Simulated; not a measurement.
Run report: Ta2Au3, single-point calculation

The run: single-point calculation of Ta2Au3 (5 atoms in the cell). Method and program: DFT, PBE, paw_fr, spin-orbit coupling.

The structure was made by a generator, so it may or may not be a known phase. Figures and captions count atoms from 1; the log counts them from 0 in places.

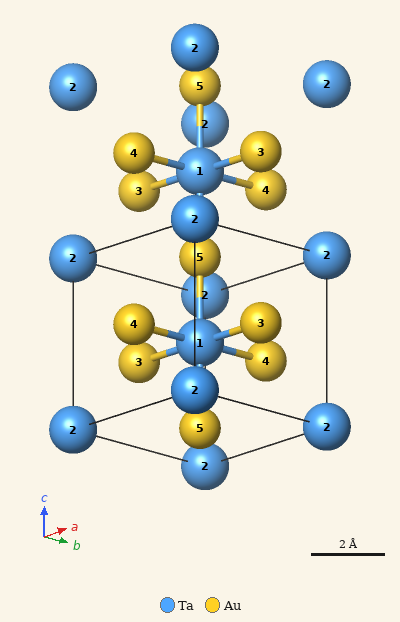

**Figure 1.** The structure as given in the input (ball-and-stick view of the cell of the calculation, repeated 1 × 1 × 2, seen at an oblique angle; atoms are numbered from 1 in the order of the input).

Input file:
```yaml
crystal:
  lattice:
    - [4.9542115499, 0.0, 0.0]
    - [0.0, 4.9542115499, 0.0]
    - [0.0, 0.0, 4.9542115499]
  atoms:
    - { symbol: Ta, position: [0.5, 0.5, 0.5] }
    - { symbol: Ta, position: [0.0, 0.0, 0.0] }
    - { symbol: Au, position: [0.0, 0.5, 0.5] }
    - { symbol: Au, position: [0.5, 0.0, 0.5] }
    - { symbol: Au, position: [0.5, 0.5, 0.0] }
basis:
  ecutwfc: "300 eV"
kpoints:
  mp_grid: { grid: [8, 8, 8] }
hamiltonian:
  xc: pbe
  pseudopotentials: { kind: paw_fr }
scf:
  occupations: { method: gaussian, width: 0.1 }
output:
  forces: true
  eigenvalues: true
  stress: true
magnetization:
  noncollinear: true
  spin_orbit: true
```

Machine: 1 thread of Arm Neoverse V1, 24 GiB of memory available, shared host.

Command:
```bash
dft run input.yaml --threads 1 --pin off --max-ram 2048MiB --backend cpu --events-out ev --progress --plain --runs-dir out
```

Log:
```
Warning: basis.ecutwfc = 300 eV is below the records' recommended 420 eV, and the density's cutoff is lower with it unless basis.ecutrho_ratio is high enough to keep the records' density cutoff: compare with a run at a higher cutoff
Engine: dft, aarch64-unknown-linux-gnu
Pseudopotentials: kind: paw_fr
Pseudopotential: Ta, paw_fr, valence charge 13, recommended cutoff 420 eV (normal), Ta.paw#standard-fr
Pseudopotential: Au, paw_fr, valence charge 19, recommended cutoff 420 eV (normal), Au.paw#standard-fr
Functional definition: PBE
  parameter kappa = 0.804
  parameter beta = 0.06672455060314922
  exchange = pbe_x(kappa = kappa, mu = beta*pi^2/3)
  correlation = pbe_c(beta = beta)
non-collinear run that drives no moment, with spin-orbit: no starting moment large enough to seed its density (crystal.atoms[].spin), no starting occupations that ask for one, no magnetisation constraint and no magnetic field, so the semilocal B_xc is pinned to zero
Crystal: 5 atoms, lattice volume = 121.597 Å³
Basis set: ecut = 300 eV, 1365 PW (Γ), exchange–correlation on 60×60×60 points (8 copies of the dense FFT grid, shifted against one another)
Bands: 100, of which v1, the nominal top of the filled ones, is band 83 counted from 1 (82 counted from 0)
Symmetry: 48 space group operations + 48 with time reversal
Magnetic group: BNS 221.93 (UNI 1595), of the structure as read, at distance tolerance 5.0e-5 Å
k-points: 35 of 512
Projection manifold: j_resolved (fully-relativistic pseudo-atomic orbitals)
Non-local potential: Ta, projectors of the file, l = 0: 3, l = 1: 4, l = 2: 4, l = 3: 2
Non-local potential: Au, projectors of the file, l = 0: 3, l = 1: 4, l = 2: 4, l = 3: 2
PAW form: soft (Blöchl's): semilocal exchange-correlation on the pseudo side does not see the compensation charge
PAW one-centre angular grid: Ta, 590 points (default); XC on 64 Gauss nodes
PAW one-centre angular grid: Au, 590 points (default); XC on 64 Gauss nodes
Initial density: superposition of atomic densities (chi_scale 0.1, normalization cell, long waves kept (reshape's long-wave potential 0.00 eV rms))
Initial wavefunctions: pseudopotential atomic-orbital guess
Functional: x = pbe(κ = 0.804, μ = 0.2195149727645171), c = pbe(β = 0.06672455060314922)
SCF iter   1: F=—  HF=-59476.719668 eV  |F-HF|=—  |Δ(HF+E_count)|=         —  Δρ=2.47e-1  dr2=1.60e2  dr2_m=0.00e0 (ungated)  ethr=3.10e-3  |M|=0.00e0 ∫|m|=0.00e0 μB  |m|>n=0.0e0 m-floor=0.0e0 τ_xc=0.0e0  β_m=0.30  ⟨swp⟩=6.2  Hψ=7477  notcnv=0
preconditioner: auto → Kerker (q_TF=auto, 2.560 Å⁻¹)  [metal: Δε(μ)=0.004 eV  Ē_g=4.013 eV  σ=0.100 eV  W_gap=0.02  n_scr=32 (ndim 8)  ℏωp=22.1 eV  f_vac=0.001  D(μ)=10.80/eV (n_scr^D=122)]
spin=Noncollinear: Kerker preconditioning applied to the charge; magnetization (m_x, m_y, m_z) channels mix plain (no charge-response kernel on spin).
SCF iter   2: F=—  HF=-59463.238497 eV  |F-HF|=—  |Δ(HF+E_count)|=    1.35e1  Δρ=6.34e-2  dr2=1.28e1  dr2_m=0.00e0 (ungated)  ethr=3.10e-3  |M|=0.00e0 ∫|m|=0.00e0 μB  |m|>n=0.0e0 m-floor=0.0e0 τ_xc=0.0e0  β_m=0.30  ⟨swp⟩=3.1  Hψ=3653  notcnv=0  defer=246
SCF iter   3: F=—  HF=-59462.044695 eV  |F-HF|=—  |Δ(HF+E_count)|=    1.19e0  Δρ=2.88e-2  dr2=1.05e0  dr2_m=0.00e0 (ungated)  ethr=3.10e-3  |M|=0.00e0 ∫|m|=0.00e0 μB  |m|>n=0.0e0 m-floor=0.0e0 τ_xc=0.0e0  β_m=0.38  ⟨swp⟩=2.2  Hψ=2292  notcnv=0  defer=310
SCF iter   4: F=—  HF=-59461.923322 eV  |F-HF|=—  |Δ(HF+E_count)|=   1.21e-1  Δρ=1.50e-2  dr2=2.00e-1  dr2_m=0.00e0 (ungated)  ethr=1.27e-3  |M|=0.00e0 ∫|m|=0.00e0 μB  |m|>n=0.0e0 m-floor=0.0e0 τ_xc=0.0e0  β_m=0.67  ⟨swp⟩=2.2  Hψ=2413  notcnv=0  defer=310
SCF iter   5: F=—  HF=-59461.948722 eV  |F-HF|=—  |Δ(HF+E_count)|=   2.54e-2  Δρ=5.95e-3  dr2=1.11e-1  dr2_m=0.00e0 (ungated)  ethr=2.42e-4  |M|=0.00e0 ∫|m|=0.00e0 μB  |m|>n=0.0e0 m-floor=0.0e0 τ_xc=0.0e0  β_m=0.71  ⟨swp⟩=2.1  Hψ=3288  notcnv=0  defer=302
SCF iter   6: F=—  HF=-59461.944520 eV  |F-HF|=—  |Δ(HF+E_count)|=   4.20e-3  Δρ=1.70e-3  dr2=6.43e-3  dr2_m=0.00e0 (ungated)  ethr=1.33e-4  |M|=0.00e0 ∫|m|=0.00e0 μB  |m|>n=0.0e0 m-floor=0.0e0 τ_xc=0.0e0  β_m=0.86  ⟨swp⟩=1.8  Hψ=1866  notcnv=0  defer=290
SCF iter   7: F=—  HF=-59461.944267 eV  |F-HF|=—  |Δ(HF+E_count)|=   2.53e-4  Δρ=8.35e-4  dr2=2.65e-3  dr2_m=0.00e0 (ungated)  ethr=7.74e-6  |M|=0.00e0 ∫|m|=0.00e0 μB  |m|>n=0.0e0 m-floor=0.0e0 τ_xc=0.0e0  β_m=0.91  ⟨swp⟩=2.0  Hψ=2354  notcnv=0  defer=290
SCF iter   8: F=—  HF=-59461.944152 eV  |F-HF|=—  |Δ(HF+E_count)|=   1.15e-4  Δρ=1.26e-4  dr2=5.70e-5  dr2_m=0.00e0 (ungated)  ethr=3.19e-6  |M|=0.00e0 ∫|m|=0.00e0 μB  |m|>n=0.0e0 m-floor=0.0e0 τ_xc=0.0e0  β_m=0.95  ⟨swp⟩=1.9  Hψ=1728  notcnv=0  defer=290
SCF iter   9: F=—  HF=-59461.944157 eV  |F-HF|=—  |Δ(HF+E_count)|=   5.44e-6  Δρ=2.61e-5  dr2=1.88e-6  dr2_m=0.00e0 (ungated)  ethr=6.87e-8  |M|=0.00e0 ∫|m|=0.00e0 μB  |m|>n=0.0e0 m-floor=0.0e0 τ_xc=0.0e0  β_m=0.98  ⟨swp⟩=1.5  Hψ=1705  notcnv=0  defer=290
SCF iter  10: F=—  HF=-59461.944158 eV  |F-HF|=—  |Δ(HF+E_count)|=   1.60e-7  Δρ=7.48e-6  dr2=2.02e-7  dr2_m=0.00e0 (ungated)  ethr=2.26e-9  |M|=0.00e0 ∫|m|=0.00e0 μB  |m|>n=0.0e0 m-floor=0.0e0 τ_xc=0.0e0  β_m=0.99  ⟨swp⟩=2.0  Hψ=1782  notcnv=0  defer=290
SCF iter  11: F=-59461.944158 eV  HF=-59461.944158 eV  |F-HF|=6.04e-10  |Δ(HF+E_count)|=   4.45e-9  Δρ=1.24e-6  dr2=1.93e-9  dr2_m=0.00e0 (ungated)  ethr=1.20e-10  |M|=0.00e0 ∫|m|=0.00e0 μB  |m|>n=0.0e0 m-floor=0.0e0 τ_xc=0.0e0  ⟨swp⟩=9.8  Hψ=6746  notcnv=0
SCF 1 converged in 11 iterations: F = -59461.944158 eV  dr2 = 1.93e-9
  greatest PAW one-centre occupation: 1.001 electrons in one spin orbital (limit 2), on the Au atom at site 4 (counted from 0), in its partial waves of l = 0
```

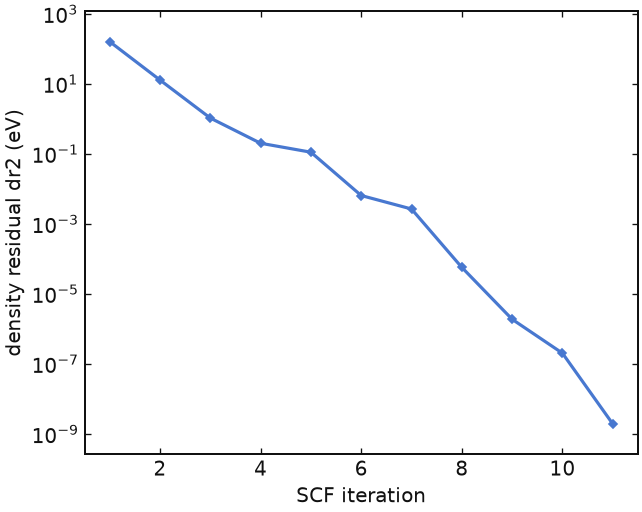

**Figure 2.** Convergence of the self-consistent field: density residual dr2 against the SCF iteration. The residual falls at every step.

```
SCF converged after 11 iterations
Magnetization: |M| = 0.0000 μB,  M = (+0.0000, +0.0000, +0.0000) μB
Absolute magnetization: 0.0000 μB (∫|m|)
  site 0: m = (+0.0000, +0.0000, +0.0000) μB, |m| = 0.0000 μB  (R = 1.02 Å)
  site 1: m = (+0.0000, +0.0000, +0.0000) μB, |m| = 0.0000 μB  (R = 1.45 Å)
  site 2: m = (+0.0000, +0.0000, +0.0000) μB, |m| = 0.0000 μB  (R = 1.02 Å)
  site 3: m = (+0.0000, +0.0000, +0.0000) μB, |m| = 0.0000 μB  (R = 1.02 Å)
  site 4: m = (+0.0000, +0.0000, +0.0000) μB, |m| = 0.0000 μB  (R = 1.02 Å)
Free energy (F): -59461.944158 eV
Harris-Foulkes:  -59461.944158 eV  (|F-HF|=6.04e-10)
Internal energy: -59461.909541 eV  (E = F + TS)
E sigma→0 (E₀):  -59461.926849 eV
Entropy (-TS):   -0.034617 eV (-6.923 meV/atom)
Fermi energy:    13.566860 eV
--- Per-component energies (eV) ---
  E_band       = -1448.556248
  E_kinetic    = 2541.340711
  E_local      = -9331.345564  (includes V_loc(G=0)·N_el)
  E_nonlocal   = 190.492005
  E_hartree    = 3831.816136
  E_xc         = -1116.721288
  E_vxc        = -1228.252240  (∫ρ·V_xc dr)
  E_paw        = -46029.401805  (= ΣΔE_a)
  E_vpaw       = -1284.434711  (= ΣTr[D̂ρ^β])
  E_aug_tail   = 0.008456  (compensation charges beyond the density's cutoff)
  E_ewald      = -9548.098191
  E_smearing   = -0.034617  (= −TS)
  E_closure    = 0.000000  (closes the sum)
  Σ components = -59461.944158   (vs F -59461.944158, Δ=0.00e0)
--- Forces (eV/Å), atoms counted from 1 ---
  atom   1  Ta     0.00000000     0.00000000     0.00000000
  atom   2  Ta    -0.00000000     0.00000000    -0.00000000
  atom   3  Au     0.00000000     0.00000000     0.00000000
  atom   4  Au     0.00000000    -0.00000000     0.00000000
  atom   5  Au     0.00000000     0.00000000    -0.00000000
  max |Σ_I F_I| component: 4.68e-28 eV/Å
--- Stress (GPa, compression-positive) ---
       -0.371497       0.000000       0.000000
        0.000000      -0.371497       0.000000
        0.000000       0.000000      -0.371497
  P = ⅓ Tr σ = -0.3715 GPa (-3.715 kbar)
--- Band table (eV; the first three rows and the last of 35) ---
  k-point 0: bands = ["-92.3898", "-92.3898", "-92.3894", "-92.3894", "-92.3894", "-92.3894", "-56.1154", "-56.1154", "-56.1154", "-56.1154", "-56.1130", "-56.1130", "-55.8864", "-55.8864", "-54.8040", "-54.8040", "-39.7645", "-39.7645", "-39.7419", "-39.7419", "-39.7419", "-39.7419", "-39.3676", "-39.3676", "-39.3676", "-39.3676", "-39.3646", "-39.3646", "-28.7148", "-28.7148", "-27.7548", "-27.7548", "-19.9125", "-19.9125", "-19.9125", "-19.9125", "-19.1261", "-19.1261", "-19.1261", "-19.1261", "5.2984", "5.2984", "6.4175", "6.4175", "6.4175", "6.4175", "7.1355", "7.1355", "7.3048", "7.3048", "7.3048", "7.3048", "7.4873", "7.4873", "8.2617", "8.2617", "8.2617", "8.2617", "9.4366", "9.4366", "9.5268", "9.5268", "9.5268", "9.5268", "9.5646", "9.5646", "10.1144", "10.1144", "10.1144", "10.1144", "10.5231", "10.5231", "11.9736", "11.9736", "11.9736", "11.9736", "13.6072", "13.6072", "13.8541", "13.8541", "13.8541", "13.8541", "14.1047", "14.1047", "14.1047", "14.1047", "14.5577", "14.5577", "14.8308", "14.8308", "14.8308", "14.8308", "15.9751", "15.9751", "16.2197", "16.2197", "16.2197", "16.2197", "16.7086", "16.7086"]
  k-point 1: bands = ["-92.3897", "-92.3897", "-92.3894", "-92.3894", "-92.3894", "-92.3894", "-56.1169", "-56.1169", "-56.1169", "-56.1169", "-56.1131", "-56.1131", "-55.8865", "-55.8865", "-54.8033", "-54.8033", "-39.7642", "-39.7642", "-39.7426", "-39.7426", "-39.7423", "-39.7423", "-39.3681", "-39.3681", "-39.3679", "-39.3679", "-39.3661", "-39.3661", "-28.7148", "-28.7148", "-27.7575", "-27.7575", "-19.9127", "-19.9127", "-19.9125", "-19.9125", "-19.1347", "-19.1347", "-19.1265", "-19.1265", "5.4019", "5.4019", "6.4234", "6.4234", "6.5328", "6.5328", "7.1822", "7.1822", "7.3313", "7.3313", "7.4005", "7.4005", "7.5430", "7.5430", "8.2727", "8.2727", "8.2784", "8.2784", "9.4315", "9.4315", "9.4977", "9.4977", "9.5288", "9.5288", "9.5486", "9.5486", "10.0345", "10.0345", "10.0710", "10.0710", "10.4919", "10.4919", "11.6401", "11.6401", "11.9926", "11.9926", "13.3605", "13.3605", "13.6009", "13.6009", "13.6583", "13.6583", "14.1528", "14.1528", "14.3797", "14.3797", "14.6240", "14.6240", "14.7849", "14.7849", "14.8176", "14.8176", "16.1441", "16.1441", "16.1727", "16.1727", "16.3673", "16.3673", "16.6317", "16.6317"]
  k-point 2: bands = ["-92.3897", "-92.3897", "-92.3894", "-92.3894", "-92.3894", "-92.3894", "-56.1187", "-56.1187", "-56.1172", "-56.1172", "-56.1141", "-56.1141", "-55.8866", "-55.8866", "-54.8017", "-54.8017", "-39.7615", "-39.7615", "-39.7430", "-39.7430", "-39.7420", "-39.7420", "-39.3683", "-39.3683", "-39.3682", "-39.3682", "-39.3668", "-39.3668", "-28.7149", "-28.7149", "-27.7639", "-27.7639", "-19.9130", "-19.9130", "-19.9125", "-19.9125", "-19.1553", "-19.1553", "-19.1274", "-19.1274", "5.6263", "5.6263", "6.4385", "6.4385", "6.8872", "6.8872", "7.2727", "7.2727", "7.4471", "7.4471", "7.6391", "7.6391", "7.7643", "7.7643", "8.3015", "8.3015", "8.3140", "8.3140", "9.3009", "9.3009", "9.4226", "9.4226", "9.5089", "9.5089", "9.6163", "9.6163", "9.8438", "9.8438", "10.0063", "10.0063", "10.4147", "10.4147", "10.8808", "10.8808", "12.0510", "12.0510", "13.1046", "13.1046", "13.3123", "13.3123", "13.4176", "13.4176", "13.9552", "13.9552", "14.3838", "14.3838", "14.5353", "14.5353", "14.6997", "14.6997", "14.9520", "14.9520", "16.2012", "16.2012", "16.2421", "16.2421", "16.4611", "16.4611", "16.5917", "16.5917"]
  k-point 34: bands = ["-92.3894", "-92.3894", "-92.3894", "-92.3894", "-92.3894", "-92.3894", "-56.1331", "-56.1331", "-56.1165", "-56.1165", "-56.1165", "-56.1165", "-55.8867", "-55.8867", "-54.7896", "-54.7896", "-39.7414", "-39.7414", "-39.7414", "-39.7414", "-39.7404", "-39.7404", "-39.3766", "-39.3766", "-39.3649", "-39.3649", "-39.3649", "-39.3649", "-28.7151", "-28.7151", "-27.8085", "-27.8085", "-19.9136", "-19.9136", "-19.9136", "-19.9136", "-19.2168", "-19.2168", "-19.2168", "-19.2168", "7.4891", "7.4891", "7.6553", "7.6553", "7.6553", "7.6553", "8.0490", "8.0490", "8.0893", "8.0893", "8.0893", "8.0893", "8.3855", "8.3855", "9.1585", "9.1585", "9.1585", "9.1585", "9.4072", "9.4072", "9.7675", "9.7675", "9.7675", "9.7675", "9.8704", "9.8704", "10.4506", "10.4506", "10.4506", "10.4506", "10.7857", "10.7857", "11.2538", "11.2538", "11.2538", "11.2538", "11.3732", "11.3732", "11.5678", "11.5678", "11.5836", "11.5836", "11.5836", "11.5836", "12.8836", "12.8836", "12.8836", "12.8836", "14.2339", "14.2339", "14.2339", "14.2339", "14.5690", "14.5690", "15.3488", "15.3488", "15.3488", "15.3488", "15.5774", "15.5774"]
```

Results in brief:

| quantity | value |
| --- | --- |
| outcome | converged |
| space group (tolerance 0.01 Å) | Pm-3m (221) |
| electrons treated | 83 |
| free energy | −59461.9442 eV |
| Fermi energy | 13.567 eV |
| gap on the k-point mesh | none (metallic) |
| net moment of the cell | 0.00 μB |
| integrated absolute moment | 0.00 μB |
| pressure | −0.37 GPa |
| largest force (length of the vector) | under 0.001 eV/Å |
| wall time | 59 s |
| peak memory | 0.71 GiB |

Remarks:

Settings chosen away from the usual ones: basis.ecutwfc set to 300 eV (from 420); hamiltonian.pseudopotentials set to {"kind": "paw_fr"}; magnetization set to {"noncollinear": true, "spin_orbit": true}. These settings are looser than, or depart from, a standard set-up, so the numbers are not reference values for this system. The program warns: the cutoff is below the recommended one.
